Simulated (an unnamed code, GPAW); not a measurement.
## Cutoff, mesh and smearing for a 8-layer slab of Au(100)

Wanted: a convergence study on the slab a 8-layer slab of Au(100).

Main program and level: GPAW 26.7.0 and the unnamed code; unnamed-code plane waves; slab in vacuum with a dipole correction, relaxation, in the first sound run; inputs show where later runs differ.

**1. The structure**

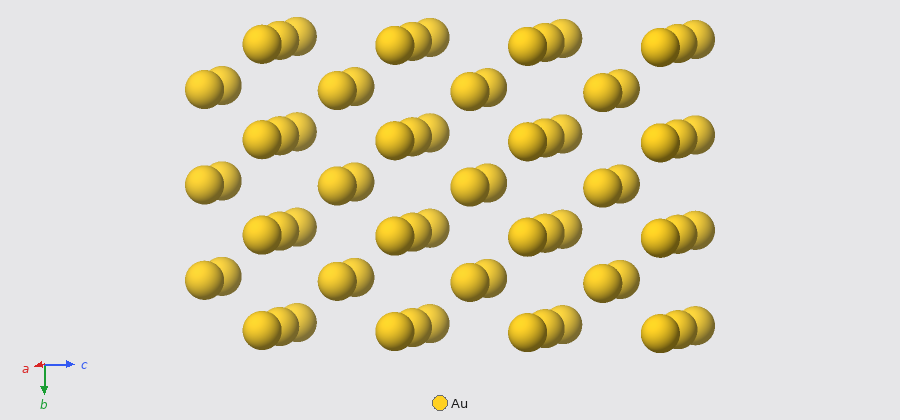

The cell as given, from the side, with the c axis across the page (gold yellow). 2×3×1 cells are drawn. Some periodic images of atoms are drawn too.

The cell holds 8 atoms: 8 Au. Its edges and angles: a = 2.885 Å, b = 2.885 Å, c = 30.280 Å, α = 90.0°, β = 90.0°, γ = 90.0°. Vacuum lies along c.

Structure file:

```cif
data_structure
_symmetry_space_group_name_H-M 'P 1'
_symmetry_Int_Tables_number 1
_cell_length_a 2.8850
_cell_length_b 2.8850
_cell_length_c 30.2800
_cell_angle_alpha 90.000
_cell_angle_beta 90.000
_cell_angle_gamma 90.000
_cell_volume 252.03
loop_
_atom_site_label
_atom_site_type_symbol
_atom_site_fract_x
_atom_site_fract_y
_atom_site_fract_z
_atom_site_occupancy
Au1 Au 0.50000 0.50000 0.26420 1
Au2 Au 0.00000 0.00000 0.33157 1
Au3 Au 0.50000 0.50000 0.39894 1
Au4 Au 0.00000 0.00000 0.46631 1
Au5 Au 0.50000 0.50000 0.53369 1
Au6 Au 0.00000 0.00000 0.60106 1
Au7 Au 0.50000 0.50000 0.66843 1
Au8 Au 0.00000 0.00000 0.73580 1
```

**2. Relaxing the atoms**

The atoms are relaxed first, since the surface dipole, and with it the work function, follows the positions of the outer layers. The lowest 4 atoms are held at bulk positions and keep their forces.

Input file input.yaml:

```yaml
crystal:
  lattice:
    - [2.8849956672, 0.0, 0.0]
    - [0.0, 2.8849956672, 0.0]
    - [0.0, 0.0, 30.28]
  atoms:
    - { symbol: Au, position: [0.5, 0.5, 0.2642007926] }
    - { symbol: Au, position: [0.0, 0.0, 0.3315719947] }
    - { symbol: Au, position: [0.5, 0.5, 0.3989431968] }
    - { symbol: Au, position: [0.0, 0.0, 0.4663143989] }
    - { symbol: Au, position: [0.5, 0.5, 0.5336856011] }
    - { symbol: Au, position: [0.0, 0.0, 0.6010568032] }
    - { symbol: Au, position: [0.5, 0.5, 0.6684280053] }
    - { symbol: Au, position: [0.0, 0.0, 0.7357992074] }
kpoints:
  mp_grid: { grid: [11, 11, 1] }
hamiltonian:
  xc: pbe
scf:
  occupations: { method: fermi_dirac, width: 0.1 }
efield:
  axis: 3
  dipole_correction: true
  ramp_width: 0.05
relax:
  f_tol: 0.02
  max_steps: 60
  constraints: [{ sites: [0, 1, 2, 3] }]
output:
  write_potential: true
  write_density: true
  volumetric_format: npy
```

The run is started by

```
dft run input.yaml --threads 2 --pin off --max-ram 4096MiB --backend cpu --events-out ev --progress --plain --runs-dir out
```

Numbers of over 12 decimals in the logs are rounded to 6 here.

The program printed:

```text
Engine: dft, x86_64-unknown-linux-gnu
Pseudopotentials: kind: paw
Pseudopotential: Au, paw, valence charge 19, recommended cutoff 420 eV (normal), Au.paw
Functional definition: PBE
  parameter kappa = 0.804
  parameter beta = 0.066725
  exchange = pbe_x(kappa = kappa, mu = beta*pi^2/3)
  correlation = pbe_c(beta = beta)
Crystal: 8 atoms, lattice volume = 252.026 Å³
Basis set: ecut = 420 eV, 4905 PW (Γ), exchange–correlation on 40×40×432 points (8 copies of the dense FFT grid, shifted against one another)
Bands: 92, of which v1, the nominal top of the filled ones, is band 76 counted from 1 (75 counted from 0)
Symmetry: 8 space group operations
k-points: 21 of 121
Non-local potential: Au, projectors of the file, l = 0: 3, l = 1: 2, l = 2: 2, l = 3: 1
PAW form: soft (Blöchl's): semilocal exchange-correlation on the pseudo side does not see the compensation charge
PAW one-centre angular grid: Au, 590 points (default); XC on 64 Gauss nodes
Initial density: superposition of atomic densities (neutral atoms: chi_scale 0, normalization atom), corrected by the library's trained network
Initial wavefunctions: pseudopotential atomic-orbital guess
Functional: x = pbe(κ = 0.804, μ = 0.219515), c = pbe(β = 0.066725)
SCF iter   1: F=—  HF=-105193.702477 eV  |F-HF|=—  |Δ(HF+E_count)|=         —  Δρ=4.13e-3  dr2=1.69e0  ethr=1.77e-3  p=0.000 e·Å  D=4.07e-13 V/Å  ΔV_dip=-0.00 eV  dr2_dipole=6.56e-7  V_vac-E_F(+/−)=4.61/4.61 eV  ⟨swp⟩=6.8  Hψ=7649  notcnv=0  defer=82
efield: sawtooth ramp at fractional position 0.9750 (placed from the atoms, in the widest stretch of the axis that holds none; the zero of the levels goes with the place), width 0.0500; the density the first Hamiltonian is built on has a dipole p = 0.000 e·Å; the dipole correction subtracts the counter field D = 4.07e-13 V/Å, which shifts the + side's vacuum level by -0.00 eV against the − side's; the planar-averaged density in the ramp window peaks in size at 2.3e-5 e/Å³
preconditioner: auto → LDOS  [metal: Δε(μ)=0.114 eV  Ē_g=9.569 eV  σ=0.100 eV  W_gap=0.26  n_scr=68 (ndim 8)  ℏωp=21.9 eV  f_vac=0.428  D(μ)=1.97/eV (n_scr^D=10)  β→1.0]
SCF iter   2: F=—  HF=-105193.649774 eV  |F-HF|=—  |Δ(HF+E_count)|=   5.27e-2  Δρ=1.90e-3  dr2=9.12e-2  ethr=1.11e-3  p=-0.000 e·Å  D=-2.31e-6 V/Å  ΔV_dip=0.00 eV  dr2_dipole=1.18e-6  V_vac-E_F(+/−)=5.25/5.25 eV  ⟨swp⟩=1.7  Hψ=2268  notcnv=0  defer=144
SCF iter   3: F=—  HF=-105193.645429 eV  |F-HF|=—  |Δ(HF+E_count)|=   4.35e-3  Δρ=8.35e-4  dr2=5.32e-3  ethr=6.00e-5  p=0.000 e·Å  D=8.10e-6 V/Å  ΔV_dip=-0.00 eV  dr2_dipole=4.43e-8  V_vac-E_F(+/−)=5.06/5.07 eV  ⟨swp⟩=2.0  Hψ=2374  notcnv=0  defer=145
SCF iter   4: F=—  HF=-105193.644710 eV  |F-HF|=—  |Δ(HF+E_count)|=   7.18e-4  Δρ=2.64e-4  dr2=3.30e-4  ethr=3.50e-6  p=-0.000 e·Å  D=-2.05e-6 V/Å  ΔV_dip=0.00 eV  dr2_dipole=7.60e-9  V_vac-E_F(+/−)=5.12/5.12 eV  ⟨swp⟩=2.3  Hψ=2982  notcnv=0  defer=142
SCF iter   5: F=—  HF=-105193.644661 eV  |F-HF|=—  |Δ(HF+E_count)|=   4.89e-5  Δρ=5.68e-5  dr2=1.24e-5  ethr=2.17e-7  p=-0.000 e·Å  D=-2.84e-7 V/Å  ΔV_dip=0.00 eV  dr2_dipole=1.03e-9  V_vac-E_F(+/−)=5.11/5.11 eV  ⟨swp⟩=2.7  Hψ=3292  notcnv=0  defer=141
SCF iter   6: F=-105193.644660 eV  HF=-105193.644661 eV  |F-HF|=3.01e-7  |Δ(HF+E_count)|=   7.16e-7  Δρ=1.94e-5  dr2=1.15e-6  ethr=6.58e-9  p=-0.000 e·Å  D=-1.96e-7 V/Å  ΔV_dip=0.00 eV  dr2_dipole=1.88e-10  V_vac-E_F(+/−)=5.11/5.11 eV  ⟨swp⟩=12.9  Hψ=16737  notcnv=0
SCF 1 converged in 6 iterations: F = -105193.644660 eV  dr2 = 1.15e-6
  greatest PAW one-centre occupation: 1.000 electrons in one spin orbital (limit 2), on the Au atom at site 2 (counted from 0), in its partial waves of l = 0
relax step   1: F+E_penalty+E_count = -105193.64466037 eV  Δ(F+E_penalty+E_count) = +0.000e0 eV  max|allowed force component| = 3.183e-1 eV/Å  Δτ_max = 0.0000 Å  (6 SCF iters, dr2 threshold 1.00e-5 eV, accepted)
Initial density: handed on by an earlier stage of this run
Initial wavefunctions: those handed on with the density
iter 1 solved again at ethr=7.04e-5 eV; its pass at ethr=3.10e-3 eV (dr2=1.07e-1 eV) is discarded
SCF iter   1: F=—  HF=-105193.723848 eV  |F-HF|=—  |Δ(HF+E_count)|=         —  Δρ=5.56e-3  dr2=1.05e-1  ethr=7.04e-5  p=-0.000 e·Å  D=-1.64e-6 V/Å  ΔV_dip=0.00 eV  dr2_dipole=2.15e-3  V_vac-E_F(+/−)=5.13/5.13 eV  ⟨swp⟩=2.0  Hψ=7666  notcnv=0  defer=134
efield: sawtooth ramp at fractional position 0.9750 (handed on by an earlier solve), width 0.0500; the density the first Hamiltonian is built on has a dipole p = -0.000 e·Å; the dipole correction subtracts the counter field D = -1.64e-6 V/Å, which shifts the + side's vacuum level by +0.00 eV against the − side's; the planar-averaged density in the ramp window peaks in size at 1.8e-5 e/Å³
preconditioner: auto → LDOS  [metal: Δε(μ)=0.048 eV  Ē_g=9.629 eV  σ=0.100 eV  W_gap=0.12  n_scr=68 (ndim 8)  ℏωp=21.9 eV  f_vac=0.423  D(μ)=2.02/eV (n_scr^D=10)  β→1.0]
SCF iter   2: F=—  HF=-105193.724288 eV  |F-HF|=—  |Δ(HF+E_count)|=   4.41e-4  Δρ=3.94e-3  dr2=1.16e-1  ethr=6.90e-5  p=0.008 e·Å  D=5.99e-3 V/Å  ΔV_dip=-0.18 eV  dr2_dipole=1.86e-2  V_vac-E_F(+/−)=4.93/5.11 eV  ⟨swp⟩=2.2  Hψ=3092  notcnv=0  defer=134
SCF iter   3: F=—  HF=-105193.702328 eV  |F-HF|=—  |Δ(HF+E_count)|=   2.20e-2  Δρ=8.14e-4  dr2=2.86e-3  ethr=6.90e-5  p=-0.002 e·Å  D=-1.36e-3 V/Å  ΔV_dip=0.04 eV  dr2_dipole=2.19e-4  V_vac-E_F(+/−)=5.15/5.11 eV  ⟨swp⟩=2.0  Hψ=2963  notcnv=0  defer=134
SCF iter   4: F=—  HF=-105193.701806 eV  |F-HF|=—  |Δ(HF+E_count)|=   5.22e-4  Δρ=3.56e-4  dr2=6.20e-4  ethr=1.88e-6  p=-0.001 e·Å  D=-4.07e-4 V/Å  ΔV_dip=0.01 eV  dr2_dipole=5.73e-5  V_vac-E_F(+/−)=5.12/5.11 eV  ⟨swp⟩=2.8  Hψ=3364  notcnv=0  defer=146
SCF iter   5: F=—  HF=-105193.701683 eV  |F-HF|=—  |Δ(HF+E_count)|=   1.23e-4  Δρ=1.38e-4  dr2=7.51e-5  ethr=4.08e-7  p=-0.001 e·Å  D=-7.78e-4 V/Å  ΔV_dip=0.02 eV  dr2_dipole=8.63e-6  V_vac-E_F(+/−)=5.13/5.11 eV  ⟨swp⟩=2.0  Hψ=2576  notcnv=0  defer=146
SCF iter   6: F=-105193.701663 eV  HF=-105193.701667 eV  |F-HF|=3.76e-6  |Δ(HF+E_count)|=   1.63e-5  Δρ=2.93e-5  dr2=4.29e-6  ethr=4.17e-9  p=-0.001 e·Å  D=-9.54e-4 V/Å  ΔV_dip=0.03 eV  dr2_dipole=6.43e-7  V_vac-E_F(+/−)=5.14/5.11 eV  ⟨swp⟩=12.0  Hψ=17973  notcnv=0
SCF 2 converged in 6 iterations: F = -105193.701663 eV  dr2 = 4.29e-6
  greatest PAW one-centre occupation: 1.000 electrons in one spin orbital (limit 2), on the Au atom at site 5 (counted from 0), in its partial waves of l = 0
[...]
SCF iter   3: F=—  HF=-105193.726264 eV  |F-HF|=—  |Δ(HF+E_count)|=   2.25e-2  Δρ=8.78e-4  dr2=3.09e-3  ethr=8.20e-5  p=-0.003 e·Å  D=-2.07e-3 V/Å  ΔV_dip=0.06 eV  dr2_dipole=1.13e-4  V_vac-E_F(+/−)=5.17/5.11 eV  ⟨swp⟩=2.0  Hψ=2866  notcnv=0  defer=148
SCF iter   4: F=—  HF=-105193.725740 eV  |F-HF|=—  |Δ(HF+E_count)|=   5.24e-4  Δρ=4.34e-4  dr2=8.66e-4  ethr=2.03e-6  p=-0.001 e·Å  D=-6.25e-4 V/Å  ΔV_dip=0.02 eV  dr2_dipole=1.01e-4  V_vac-E_F(+/−)=5.12/5.10 eV  ⟨swp⟩=3.0  Hψ=3560  notcnv=0  defer=148
SCF iter   5: F=—  HF=-105193.725448 eV  |F-HF|=—  |Δ(HF+E_count)|=   2.92e-4  Δρ=2.17e-4  dr2=1.85e-4  ethr=5.70e-7  p=-0.001 e·Å  D=-1.01e-3 V/Å  ΔV_dip=0.03 eV  dr2_dipole=2.06e-5  V_vac-E_F(+/−)=5.14/5.10 eV  ⟨swp⟩=2.0  Hψ=2550  notcnv=0  defer=146
SCF iter   6: F=—  HF=-105193.725412 eV  |F-HF|=—  |Δ(HF+E_count)|=   3.60e-5  Δρ=4.89e-5  dr2=1.37e-5  ethr=1.22e-7  p=-0.002 e·Å  D=-1.23e-3 V/Å  ΔV_dip=0.04 eV  dr2_dipole=2.49e-6  V_vac-E_F(+/−)=5.14/5.10 eV  ⟨swp⟩=2.0  Hψ=2793  notcnv=0  defer=146
SCF iter   7: F=-105193.725409 eV  HF=-105193.725409 eV  |F-HF|=2.70e-7  |Δ(HF+E_count)|=   2.51e-6  Δρ=1.01e-5  dr2=4.06e-7  ethr=7.87e-10  p=-0.002 e·Å  D=-1.29e-3 V/Å  ΔV_dip=0.04 eV  dr2_dipole=6.18e-8  V_vac-E_F(+/−)=5.14/5.10 eV  ⟨swp⟩=11.2  Hψ=17106  notcnv=0
SCF 3 converged in 7 iterations: F = -105193.725409 eV  dr2 = 4.06e-7
  greatest PAW one-centre occupation: 1.000 electrons in one spin orbital (limit 2), on the Au atom at site 4 (counted from 0), in its partial waves of l = 0
relax step   3: F+E_penalty+E_count = -105193.72540879 eV  Δ(F+E_penalty+E_count) = -2.375e-2 eV  max|allowed force component| = 3.447e-2 eV/Å  Δτ_max = 0.1711 Å  (7 SCF iters, dr2 threshold 1.20e-6 eV, accepted)
SCF iter   1: F=—  HF=-105193.726054 eV  |F-HF|=—  |Δ(HF+E_count)|=         —  Δρ=6.28e-4  dr2=1.41e-3  ethr=8.77e-6  p=-0.002 e·Å  D=-1.29e-3 V/Å  ΔV_dip=0.04 eV  dr2_dipole=5.53e-5  V_vac-E_F(+/−)=5.15/5.11 eV  ⟨swp⟩=3.4  Hψ=4098  notcnv=0  defer=148
efield: sawtooth ramp at fractional position 0.9750 (handed on by an earlier solve), width 0.0500; the density the first Hamiltonian is built on has a dipole p = -0.002 e·Å; the dipole correction subtracts the counter field D = -1.29e-3 V/Å, which shifts the + side's vacuum level by +0.04 eV against the − side's; the planar-averaged density in the ramp window peaks in size at 2.0e-5 e/Å³
preconditioner: auto → LDOS  [metal: Δε(μ)=0.129 eV  Ē_g=9.547 eV  σ=0.100 eV  W_gap=0.31  n_scr=68 (ndim 8)  ℏωp=21.9 eV  f_vac=0.416  D(μ)=2.02/eV (n_scr^D=10)  β→1.0]
SCF iter   2: F=—  HF=-105193.725993 eV  |F-HF|=—  |Δ(HF+E_count)|=   6.10e-5  Δρ=4.41e-4  dr2=1.47e-3  ethr=9.30e-7  p=-0.001 e·Å  D=-5.20e-4 V/Å  ΔV_dip=0.02 eV  dr2_dipole=4.23e-4  V_vac-E_F(+/−)=5.12/5.10 eV  ⟨swp⟩=2.8  Hψ=3478  notcnv=0  defer=148
SCF iter   3: F=—  HF=-105193.725747 eV  |F-HF|=—  |Δ(HF+E_count)|=   2.46e-4  Δρ=8.91e-5  dr2=4.49e-5  ethr=9.30e-7  p=-0.002 e·Å  D=-1.29e-3 V/Å  ΔV_dip=0.04 eV  dr2_dipole=1.21e-5  V_vac-E_F(+/−)=5.14/5.10 eV  ⟨swp⟩=2.0  Hψ=2756  notcnv=0  defer=148
SCF iter   4: F=—  HF=-105193.725661 eV  |F-HF|=—  |Δ(HF+E_count)|=   8.61e-5  Δρ=4.46e-5  dr2=9.99e-6  ethr=2.95e-8  p=-0.002 e·Å  D=-1.18e-3 V/Å  ΔV_dip=0.04 eV  dr2_dipole=3.24e-6  V_vac-E_F(+/−)=5.14/5.10 eV  ⟨swp⟩=3.0  Hψ=3379  notcnv=0  defer=148
SCF iter   5: F=—  HF=-105193.725659 eV  |F-HF|=—  |Δ(HF+E_count)|=   1.64e-6  Δρ=1.19e-5  dr2=5.83e-7  ethr=6.57e-9  p=-0.002 e·Å  D=-1.26e-3 V/Å  ΔV_dip=0.04 eV  dr2_dipole=8.70e-8  V_vac-E_F(+/−)=5.14/5.10 eV  ⟨swp⟩=2.0  Hψ=2733  notcnv=0  defer=148
SCF iter   6: F=-105193.725659 eV  HF=-105193.725659 eV  |F-HF|=4.86e-9  |Δ(HF+E_count)|=   1.07e-7  Δρ=2.32e-6  dr2=2.39e-8  ethr=6.58e-11  p=-0.002 e·Å  D=-1.27e-3 V/Å  ΔV_dip=0.04 eV  dr2_dipole=5.00e-10  V_vac-E_F(+/−)=5.14/5.10 eV  ⟨swp⟩=11.5  Hψ=14889  notcnv=0
SCF 4 converged in 6 iterations: F = -105193.725659 eV  dr2 = 2.39e-8
relax step   4: F+E_penalty+E_count = -105193.72565895 eV  Δ(F+E_penalty+E_count) = -2.502e-4 eV  max|allowed force component| = 3.894e-3 eV/Å  Δτ_max = 0.0181 Å  (6 SCF iters, accepted)
NSCF: frozen V_eff on 21 k-points
the band table was solved once a step of the walk had ended and its energy, with any forces and stress, was formed, with the checks that follow a solve (10466 applications of the Hamiltonian). They found nothing against the state; the energy, forces and stress were not computed again (output.eigenvalues in the input reference)
WARN: The output density's exchange-correlation potential varies sharply where the density is thin. Do not read a vacuum level from v_tot or v_xc, or from such a field of the output density. On a cell that repeats whose density bears no net charge and no dipole along the vacuum's axis use v_es (v_loc + v_h of the components); under efield.dipole_correction with no amplitude use v_es + v_field, which holds any externa [...]
SCF converged after 6 iterations
Free energy (F): -105193.725659 eV
Harris-Foulkes:  -105193.725659 eV  (|F-HF|=4.86e-9)
Internal energy: -105193.658352 eV  (E = F + TS)
E sigma→0 (E₀):  -105193.692005 eV
Entropy (-TS):   -0.067307 eV (-8.413 meV/atom)
Fermi energy:    8.747923 eV
Dipole field:    D = -0.001295 V/Å  (p = -0.001803 e·Å, saw-weighted, corrected)
Work function:   Φ+ = 5.1427 eV   Φ− = 5.1035 eV
Levels:          The Fermi level and band energies are counted from a zero that moves with the ramp; work functions are not
--- Per-component energies (eV) ---
  E_band       = -3420.047555
  E_kinetic    = 4836.163210
  E_local      = -268730.729486  (includes V_loc(G=0)·N_el)
  E_nonlocal   = 595.165410
  E_hartree    = 132485.735292
  E_xc         = -1821.380991
  E_vxc        = -2198.036263  (∫ρ·V_xc dr)
  E_paw        = -77654.718999  (= ΣΔE_a)
  E_vpaw       = -2894.154525  (= ΣTr[D̂ρ^β])
  E_aug_tail   = 0.011600  (compensation charges beyond the density's cutoff)
  E_efield     = 0.000001  (sawtooth field / dipole correction)
  E_vefield    = 0.024952  (∫n·V_field dr)
  E_ewald      = 105096.095612
  E_smearing   = -0.067307  (= −TS)
  E_closure    = -0.000000  (closes the sum)
  Σ components = -105193.725659   (vs F -105193.725659, Δ=0.00e0)
--- Forces (eV/Å), atoms counted from 1 ---
  atom   1  Au    -0.00000000     0.00000000    -0.32050731
  atom   2  Au     0.00000000     0.00000000    -0.13785263
  atom   3  Au    -0.00000000     0.00000000     0.00277194
  atom   4  Au    -0.00000000     0.00000000     0.45397137
  atom   5  Au     0.00000000     0.00000000     0.00006472
  atom   6  Au     0.00000000     0.00000000     0.00042209
  atom   7  Au    -0.00000000     0.00000000     0.00389363
  atom   8  Au     0.00000000     0.00000000    -0.00290674
  max |Σ_I F_I| component: 1.43e-4 eV/Å
--- Band table (eV; the first three rows and the last of 21) ---
  k-point 0: bands = [... 72 lower, 6.9097, 6.9097, 6.9140, 6.9736, 7.0730, 7.0730, 7.5261, 9.2276, ... 12 higher]
  k-point 1: bands = [... 72 lower, 6.7054, 6.8133, 6.8627, 6.9971, 7.0557, 7.0741, 8.1705, 9.6771, ... 12 higher]
  k-point 2: bands = [... 72 lower, 6.7274, 6.7684, 6.8601, 6.9974, 7.0135, 7.7730, 9.1083, 10.6149, ... 12 higher]
  k-point 20: bands = [... 72 lower, 9.7369, 10.6620, 10.7855, 11.7280, 11.7383, 12.5742, 12.9989, 13.1719, ... 12 higher]
--- Relaxed structure (4 steps of the walk, 4 accepted, 0 SCFs on fresh bases) ---
  F+E_penalty+E_count = -105193.72565895 eV   max|allowed force component| = 3.894e-3 eV/Å
  atoms:
    - { symbol: Au, position: [0.500000, 0.500000, 0.264201] }
    - { symbol: Au, position: [0.0, 0.0, 0.331572] }
    - { symbol: Au, position: [0.500000, 0.500000, 0.398943] }
    - { symbol: Au, position: [0.0, 0.0, 0.466314] }
    - { symbol: Au, position: [0.500000, 0.500000, 0.537302] }
    - { symbol: Au, position: [0, 0.0, 0.608075] }
    - { symbol: Au, position: [0.500000, 0.500000, 0.678651] }
    - { symbol: Au, position: [0, 0.0, 0.748441] }
```

It took 1.7 min on 2 threads of Intel Xeon at 2.70GHz, shared host; peak memory 0.76 GiB; 3.2 min of CPU time.

Step by step:

```
step  energy less that of the first step (eV)  largest force component (eV/Å)
   1                                   0.0000                          0.3183
   2                                  -0.0570                          0.1384
   3                                  -0.0807                          0.0345
   4                                  -0.0810                          0.0039
```

Forces are held to the 8 operations that the run works with; a distortion that breaks them can't arise in this run.

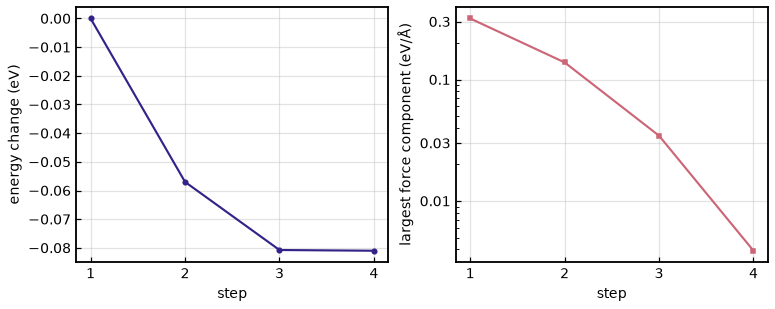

Energy and largest force along the relaxation.

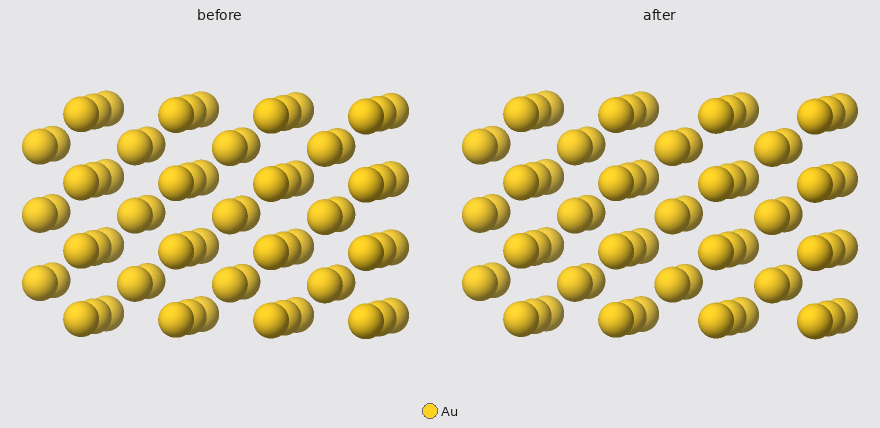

The structure before and after the relaxation, drawn at the same scale.

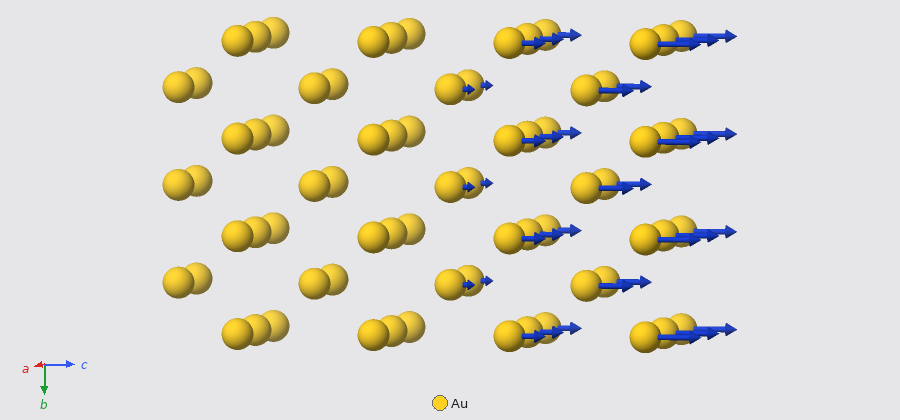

Displacements in the relaxation, exaggerated; the longest in the cell stands for 0.38 Å. 2×3×1 cells are drawn. Some periodic images of atoms are drawn too.

The atoms that moved most (Å):

```
atom     dx     dy     dz  length
 Au8  0.000  0.000  0.383   0.383
 Au7  0.000  0.000  0.310   0.310
 Au6  0.000  0.000  0.213   0.213
 Au5  0.000  0.000  0.109   0.109
```

Numbers from this step:

| Quantity | Value |
| --- | --- |
| free energy | -105193.7257 eV |
| smearing term TS | 0.06731 eV |
| symmetry operations | 8 |
| upper work function | 5.143 eV |
| lower work function | 5.103 eV |
| dipole along the normal | -0.001803 e·Å |
| dipole field | -0.001295 V/Å |
| vacuum level above | 13.89 eV |
| vacuum level below | 13.85 eV |

(Continued in part 2 of 3.)

[Logs are printed without paths, hosts, clocks, repeated set-up lines and the standing remarks that a program may print on its own settings, such as how far it seeks lower states.]

[Hosts, paths, dates, database ids (printed as entryN), source tags and the programs' standing remarks are cut or masked in the printed files.]
